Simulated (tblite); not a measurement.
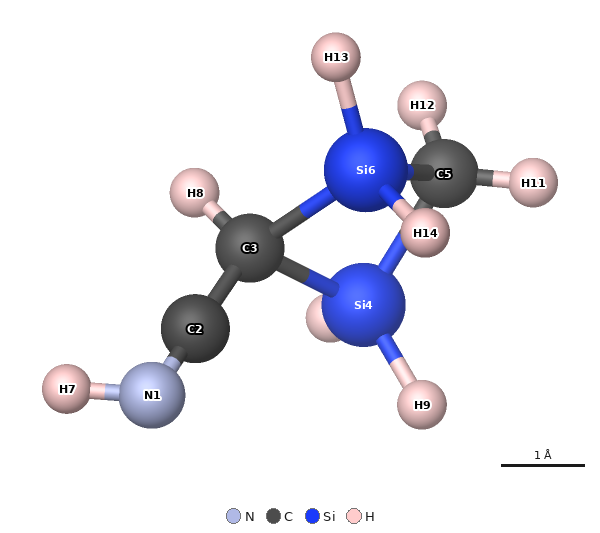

*The structure as given in the input (ball-and-stick view, seen at a tilt; atoms are numbered from 1 in the order of the input).*

Bond lengths as drawn: C–C 1.44 Å, C–H 1.08 to 1.10 Å, C–N 1.16 Å, C–Si 1.89 to 1.91 Å, H–N 1.03 Å and H–Si 1.47 to 1.49 Å.

Geometry relaxation of C$_{3}$H$_{8}$NSi$_{2}$ (part 1 of 2)

The run: geometry relaxation of C$_{3}$H$_{8}$NSi$_{2}$, multiplicity 2. Method and program: GFN2-xTB geometry optimisation, gas phase (tblite 0.8.0).

It belongs to a series of runs on one base structure; here: H added to N.

The input
```
{"job": {"kind": "relax", "xc": "GFN2-xTB", "basis": "xTB"}, "charge": 0, "multiplicity": 2}
N     -3.019000    -0.264100     0.514600
C     -1.946100    -0.323300     0.070700
C     -0.607000    -0.418300    -0.455400
Si     0.722800    -0.876600     0.809800
C      1.892200     0.317500    -0.075000
Si     0.299000     1.254900    -0.559800
H     -3.711200    -0.763200    -0.065300
H     -0.520600    -0.987000    -1.379300
H      0.452300    -0.458200     2.214800
H      1.166900    -2.297300     0.725000
H      2.581700     0.865500     0.557500
H      2.409700    -0.128800    -0.931300
H      0.358400     1.824500    -1.917500
H     -0.079700     2.253900     0.469100
```

The first line tells a small driver script what to run in tblite; the rest is the geometry in Å.

Run as:
```bash
OMP_NUM_THREADS=1 python <driver script> task.json out
```

What the program printed
```
step      E/eV     max force
  0    -454.58689    8.848
  1    -454.15265   12.162
  2    -454.96782    2.495
  3    -455.03879    1.750
  4    -455.07217    0.547
  5    -455.12185    0.774
  6    -455.14572    0.872
  7    -455.16037    0.456
  8    -455.16772    0.209
  9    -455.17425    0.341
 10    -455.18091    0.381
 11    -455.18923    0.289
 12    -455.19941    0.358
 13    -455.21184    0.619
 14    -455.22872    0.861
 15    -455.25379    0.742
 16    -455.28046    0.538
 17    -455.31539    0.581
 18    -455.34239    0.872
 19    -455.35790    0.627
 20    -455.37822    0.347
 21    -455.39048    0.385
 22    -455.41073    0.471
 23    -455.42509    0.557
 24    -455.43516    0.414
 25    -455.44081    0.323
 26    -455.44489    0.194
 27    -455.44780    0.204
 28    -455.45142    0.250
 29    -455.45649    0.247
 30    -455.46374    0.286
 31    -455.47399    0.337
 32    -455.48873    0.543
 33    -455.50578    0.773
 34    -455.51771    0.469
 35    -455.51893    1.032
 36    -455.53158    0.199
 37    -455.53404    0.111
 38    -455.53620    0.143
 39    -455.53712    0.124
 40    -455.53930    0.185
 41    -455.54130    0.153
 42    -455.54347    0.126
 43    -455.54547    0.173
 44    -455.54875    0.246
 45    -455.55343    0.269
 46    -455.55770    0.176
 47    -455.56067    0.128
 48    -455.56293    0.126
 49    -455.56491    0.156
 50    -455.56760    0.229
 51    -455.57149    0.229
 52    -455.57605    0.381
 53    -455.58055    0.259
 54    -455.58337    0.292
 55    -455.58576    0.111
 56    -455.58789    0.114
 57    -455.59143    0.105
 58    -455.59316    0.114
 59    -455.59453    0.079
 60    -455.59566    0.119
 61    -455.59705    0.124
 62    -455.59857    0.142
 63    -455.59946    0.075
 64    -455.59997    0.066
 65    -455.60043    0.090
 66    -455.60112    0.103
 67    -455.60205    0.128
 68    -455.60312    0.120
 69    -455.60435    0.120
 70    -455.60626    0.130
 71    -455.60891    0.141
 72    -455.61167    0.124
 73    -455.61362    0.076
 74    -455.61457    0.060
 75    -455.61490    0.060
 76    -455.61529    0.050
 77    -455.61560    0.047
 78    -455.61620    0.050
 79    -455.61646    0.053
 80    -455.61701    0.059
 81    -455.61746    0.050
 82    -455.61780    0.062
 83    -455.61817    0.070
 84    -455.61846    0.064
 85    -455.61876    0.044
 86    -455.61890    0.071
 87    -455.61911    0.049
 88    -455.61932    0.032
 89    -455.61941    0.025
 90    -455.61950    0.024
 91    -455.61957    0.021
 92    -455.61966    0.023
 93    -455.61977    0.028
 94    -455.61992    0.028
 95    -455.62010    0.029
 96    -455.62018    0.034
 97    -455.62036    0.032
 98    -455.62045    0.026
 99    -455.62059    0.020
100    -455.62068    0.022
101    -455.62091    0.031
102    -455.62115    0.053
103    -455.62144    0.029
104    -455.62163    0.133
105    -455.62179    0.042
106    -455.62191    0.029
107    -455.62203    0.028
108    -455.62216    0.024
109    -455.62228    0.027
110    -455.62233    0.024
111    -455.62237    0.017
112    -455.62240    0.016
113    -455.62244    0.016
114    -455.62250    0.013
115    -455.62254    0.014
116    -455.62257    0.014
117    -455.62260    0.010
```

Trajectory as extended XYZ (Å, eV, eV/Å), 16 of the 118 frames kept, from step=0 to step=117
```
14
Properties=species:S:1:pos:R:3:forces:R:3 step=0 energy=-454.58689
N    -3.0190   -0.2641    0.5146   -5.9660   0.0000   1.8320
C    -1.9461   -0.3233    0.0707    8.4130  -0.1960  -2.7340
C    -0.6070   -0.4183   -0.4554   -2.4280   0.3480   0.7920
Si    0.7228   -0.8766    0.8098    1.0240  -1.5180   1.1530
C     1.8922    0.3175   -0.0750   -0.1020   0.2950   0.0480
Si    0.2990    1.2549   -0.5598    0.5870   1.3190  -0.7490
H    -3.7112   -0.7632   -0.0653   -1.2730  -0.1180   0.2340
H    -0.5206   -0.9870   -1.3793   -0.0280  -0.0870  -0.1080
H     0.4523   -0.4582    2.2148   -0.0010  -0.1820  -0.5570
H     1.1669   -2.2973    0.7250   -0.2310   0.3350   0.1090
H     2.5817    0.8655    0.5575    0.1950  -0.1090  -0.2070
H     2.4097   -0.1288   -0.9313   -0.0540   0.2360   0.3800
H     0.3584    1.8245   -1.9175   -0.1470   0.0140   0.1520
H    -0.0797    2.2539    0.4691    0.0090  -0.3390  -0.3440
14
Properties=species:S:1:pos:R:3:forces:R:3 step=8 energy=-455.16772
N    -3.0631   -0.2984    0.4677   -0.1190   0.0570   0.1350
C    -1.9069   -0.3332    0.0627   -0.0500  -0.0990  -0.1770
C    -0.6098   -0.3773   -0.4062   -0.1440  -0.0070   0.0890
Si    0.7997   -0.9500    0.8429   -0.0670  -0.0260  -0.0240
C     1.8843    0.3405   -0.0435    0.0900   0.0220  -0.0330
Si    0.3557    1.3224   -0.6178   -0.0670  -0.0440  -0.0090
H    -3.8418   -0.7625   -0.0249    0.1020   0.0160  -0.0060
H    -0.5128   -0.9587   -1.3361    0.1100   0.0570   0.0460
H     0.4501   -0.4929    2.1842    0.0440  -0.1420   0.0400
H     1.1631   -2.3611    0.7409   -0.0270   0.0040   0.0210
H     2.6269    0.8644    0.5419    0.0760   0.0760   0.1080
H     2.4058   -0.0992   -0.8873    0.0810  -0.0400  -0.0820
H     0.3345    1.8648   -1.9730   -0.0260   0.0150   0.0030
H    -0.0865    2.2407    0.4263   -0.0030   0.1100  -0.1100
14
Properties=species:S:1:pos:R:3:forces:R:3 step=16 energy=-455.28046
N    -3.0637   -0.2843    0.4917    0.2830  -0.0660  -0.1660
C    -2.0049   -0.4720   -0.1260    0.0510  -0.0450  -0.1490
C    -0.6451   -0.3484   -0.3536    0.2530  -0.0440  -0.0090
Si    0.8247   -0.9498    0.8555   -0.5210  -0.1180  -0.0640
C     1.8876    0.3374   -0.0499    0.1300   0.0530  -0.0010
Si    0.3710    1.3357   -0.6150   -0.4590  -0.1110  -0.0380
H    -3.8879   -0.7130    0.0629   -0.1240   0.1550   0.2790
H    -0.4065   -0.8984   -1.2738    0.1220  -0.0280  -0.0850
H     0.5053   -0.6458    2.2347    0.0530   0.1320   0.2240
H     1.1269   -2.3695    0.7404    0.0760  -0.1220  -0.1240
H     2.6099    0.8650    0.5496    0.1170   0.2270   0.3090
H     2.4669   -0.0732   -0.8686   -0.0870  -0.1470  -0.1970
H     0.2980    1.8559   -1.9731    0.0600  -0.0410  -0.1810
H    -0.0828    2.3601    0.3030    0.0460   0.1560   0.2040
14
Properties=species:S:1:pos:R:3:forces:R:3 step=23 energy=-455.42509
N    -2.9606   -0.2904    0.4585    0.2170   0.0950   0.1080
C    -2.0085   -0.5709   -0.2917   -0.5490  -0.0680   0.0610
C    -0.6348   -0.3879   -0.4056    0.4500   0.1150  -0.0460
Si    0.7550   -0.9619    0.8794    0.0490   0.1080  -0.2270
C     1.8395    0.3507   -0.0163   -0.0030  -0.0060   0.0650
Si    0.3065    1.3437   -0.6028    0.0180  -0.1740  -0.0470
H    -3.9021   -0.6039    0.2347    0.1470   0.0140  -0.0400
H    -0.2884   -0.9016   -1.3137    0.0110  -0.0300  -0.0430
H     0.5561   -0.6541    2.2913   -0.0650   0.0020  -0.0280
H     1.1212   -2.3662    0.6808   -0.0080  -0.0070   0.0310
H     2.5572    0.8889    0.5999   -0.0760  -0.0390  -0.0280
H     2.4046   -0.0745   -0.8511   -0.1330   0.0730   0.1660
H     0.3024    1.8002   -1.9983   -0.0160   0.0090   0.0660
H    -0.0487    2.4272    0.3128   -0.0420  -0.0930  -0.0380
14
Properties=species:S:1:pos:R:3:forces:R:3 step=31 energy=-455.47399
N    -2.8320   -0.2542    0.5030   -0.2240   0.0000   0.0950
C    -1.9921   -0.5926   -0.3490   -0.2130   0.0720   0.1090
C    -0.6063   -0.4156   -0.4678    0.2520  -0.0670  -0.1020
Si    0.7282   -0.9717    0.8474    0.1310   0.0550  -0.0700
C     1.8162    0.3733    0.0247    0.0790  -0.0820  -0.0520
Si    0.2821    1.3091   -0.6255    0.1190   0.0030  -0.0180
H    -3.8000   -0.5112    0.3371   -0.0430   0.0560   0.1070
H    -0.2850   -0.9363   -1.3700    0.1810  -0.1300  -0.2530
H     0.4741   -0.6408    2.2351   -0.1380   0.0000   0.1720
H     1.1241   -2.3694    0.6901    0.0230  -0.0570  -0.0040
H     2.5303    0.9107    0.6442   -0.1140  -0.0270  -0.0240
H     2.3746   -0.0549   -0.8049    0.1000   0.0300   0.0110
H     0.3015    1.8118   -1.9969    0.0100   0.0280  -0.0720
H    -0.1165    2.3415    0.3103   -0.1640   0.1180   0.1020
14
Properties=species:S:1:pos:R:3:forces:R:3 step=39 energy=-455.53712
N    -2.6529   -0.2060    0.5934   -0.0990  -0.0640  -0.0380
C    -1.9593   -0.5662   -0.3788    0.0110   0.0490   0.0330
C    -0.5593   -0.4872   -0.5929    0.0230   0.0100   0.0390
Si    0.7179   -0.9916    0.8033   -0.0220  -0.0080  -0.0080
C     1.8207    0.3866    0.0475   -0.0230  -0.0220  -0.0010
Si    0.2754    1.2692   -0.6669   -0.0130   0.0080   0.0040
H    -3.6583   -0.3372    0.5416    0.0280   0.0410   0.0600
H    -0.2789   -1.0225   -1.5048   -0.0210  -0.0060  -0.0030
H     0.2471   -0.6546    2.1441    0.0120  -0.0190  -0.0380
H     1.1457   -2.3900    0.7353    0.0670   0.0200  -0.0320
H     2.4693    0.9463    0.7155   -0.0650  -0.0020  -0.0040
H     2.4499   -0.0100   -0.7483    0.0050   0.0340   0.0400
H     0.3077    1.8678   -2.0030    0.0740  -0.0260  -0.0120
H    -0.3257    2.1950    0.2919    0.0230  -0.0150  -0.0410
14
Properties=species:S:1:pos:R:3:forces:R:3 step=47 energy=-455.56067
N    -2.6406   -0.2624    0.6593    0.0240  -0.0360   0.0840
C    -1.9890   -0.4913   -0.3771    0.1200   0.0440  -0.0090
C    -0.5837   -0.4985   -0.5992   -0.0330   0.0140  -0.0670
Si    0.7196   -1.0266    0.7736   -0.0360   0.0190   0.0430
C     1.7972    0.3864    0.0627   -0.0210   0.0550   0.0380
Si    0.2765    1.2427   -0.7070   -0.0520   0.0240   0.0060
H    -3.6525   -0.2534    0.6293   -0.0330   0.0020  -0.0320
H    -0.3387   -1.0379   -1.5161   -0.0620  -0.0390  -0.0600
H     0.1967   -0.7055    2.0967    0.0380  -0.0740   0.0130
H     1.2806   -2.3749    0.6817   -0.0470  -0.0030  -0.0150
H     2.3520    0.9776    0.7813    0.1090  -0.0030   0.0150
H     2.4967    0.0378   -0.6940    0.0250   0.0230   0.0720
H     0.4464    1.8317   -2.0379   -0.0580  -0.0380   0.0040
H    -0.3620    2.1738    0.2244    0.0260   0.0140  -0.0920
14
Properties=species:S:1:pos:R:3:forces:R:3 step=55 energy=-455.58576
N    -2.6771   -0.3627    0.6991    0.0430  -0.0180   0.0650
C    -1.9992   -0.3989   -0.3433    0.0870   0.0350  -0.0590
C    -0.6047   -0.4870   -0.5965   -0.0370   0.0580   0.0120
Si    0.7259   -1.0407    0.7620    0.0040  -0.0050   0.0960
C     1.7917    0.4104    0.1043   -0.0100   0.0160   0.0000
Si    0.2908    1.2350   -0.7400   -0.0040   0.0880   0.0350
H    -3.6817   -0.2247    0.6466    0.0690  -0.0120  -0.0360
H    -0.4318   -1.0430   -1.5225   -0.0030   0.0280   0.0450
H     0.2315   -0.8248    2.1189    0.0070  -0.0170  -0.0570
H     1.3352   -2.3615    0.6136   -0.0420  -0.0490  -0.0360
H     2.3301    1.0020    0.8377   -0.0720   0.0270   0.0550
H     2.5359    0.0814   -0.6168   -0.0080  -0.0410  -0.0350
H     0.5011    1.7651   -2.0902   -0.0540  -0.0490  -0.0120
H    -0.3483    2.2490    0.1050    0.0210  -0.0610  -0.0720
```

Time and hardware: the GFN2-xTB geometry optimisation behind this (14 atoms in its input) took 0.83 s of wall time on one thread of Arm Neoverse V1, with a peak memory of 0.17 GiB. The host was shared with other jobs.
